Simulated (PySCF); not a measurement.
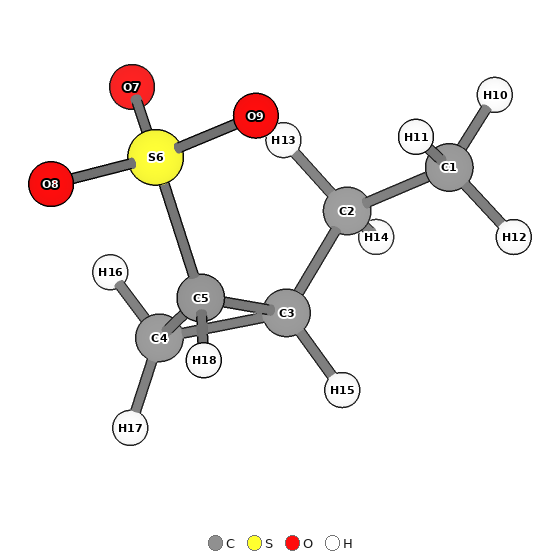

The molecule: C₅H₉O₃S⁻, SMILES CC[C@@H]1C[C@@H]1S(=O)(=O)[O-].

Kohn-Sham orbital energies near the frontier, CAM-B3LYP/def2-SVPD (IEF-PCM tetrahydrofuran) with PySCF, at a PBE0-D3(BJ)/def2-SVP geometry (no frequency check); empty levels in grey, levels within 0.03 eV side by side.

Question: Where do the frontier orbitals lie?

Answer: HOMO at −8.06 eV, LUMO at 1.80 eV, 9.86 eV apart.

Question: List the levels with the atoms that carry most of them (a dash for levels above zero or within 0.03 eV of another, where shares mean little).

Answer:
```tsv
orbital	energy (eV)	Löwdin shares
LUMO+1	2.06	–
LUMO	1.80	–
HOMO	−8.06	O9/O8/O7 32 % each
HOMO−1	−8.53	O8 26 %, C3 16 %, C5 15 %
HOMO−2	−8.62	O9 41 %, C5 16 %, C4 11 %
```

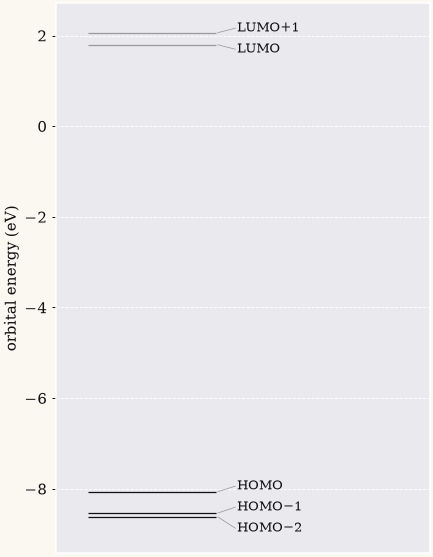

Caveats: one conformer of a flexible molecule; empty levels above zero depend strongly on the basis.

Time and hardware: the TDDFT CAM-B3LYP/def2-SVPD run behind this (18 atoms in its input) took 71 s of wall time on one thread of Intel Xeon Platinum 8488C, with a peak memory of 1.4 GiB. The host was shared, so the time is rough.
